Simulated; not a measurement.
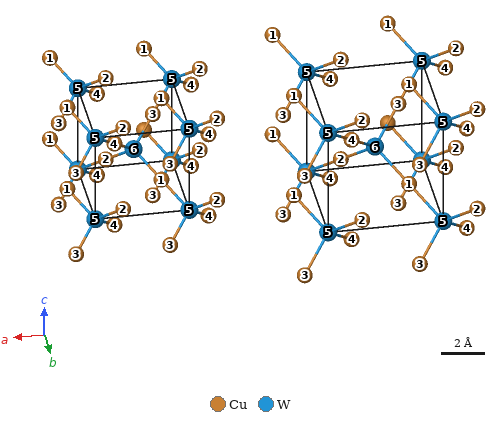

Two geometries of solid Cu2W (a generated structure, set up in Pn-3m) (coarse preliminary run), drawn at one scale. One is the start of a relaxation, the other its converged end. The picture is a ball-and-stick view of the cell of the calculation, seen from a free direction.

Method: DFT PBE, scalar-relativistic, plane waves, PAW. Settings: plane-wave cutoff 420 eV; k-point mesh 4 × 4 × 4; occupations gaussian; smearing width 0.1 eV; no spin polarisation; cell and atoms relaxed; force threshold 0.04 eV/Å; at most 70 steps.

Q: Which of the two is the end point?

A: The right one is the relaxed one. No atom moves by more than 0.005 Å relative to the cell. The volume changes by +83.6 %, with a = b = c 4.471 → 5.475 Å (+22.5 %). Among the contacts that change: Cu1–W5 1.936 → 2.371 Å. The space group stays Pn-3m (No. 224). The energy falls by 13.675 eV per cell of the calculation in 7 accepted moves (9 points after the start). All forces vanish by symmetry, so only the cell relaxes. Pressure: 101.39 GPa at the start and 0.10 GPa at the end. At 2 points the geometry stayed and the basis and grid were re-selected for the new cell (energy shift of 0.786 eV per cell of the calculation at most each time).

Time and hardware: the PBE cell relaxation behind this (6 atoms in its input) took 1.8 min of wall time on one thread of Arm Neoverse N1, with a peak memory of 0.44 GiB. Command: `dft run input.yaml --threads 1 --pin off --max-ram 2560MiB --backend cpu --events-out ev --progress --plain --runs-dir out`. The host was shared with other jobs. The program was a development build.
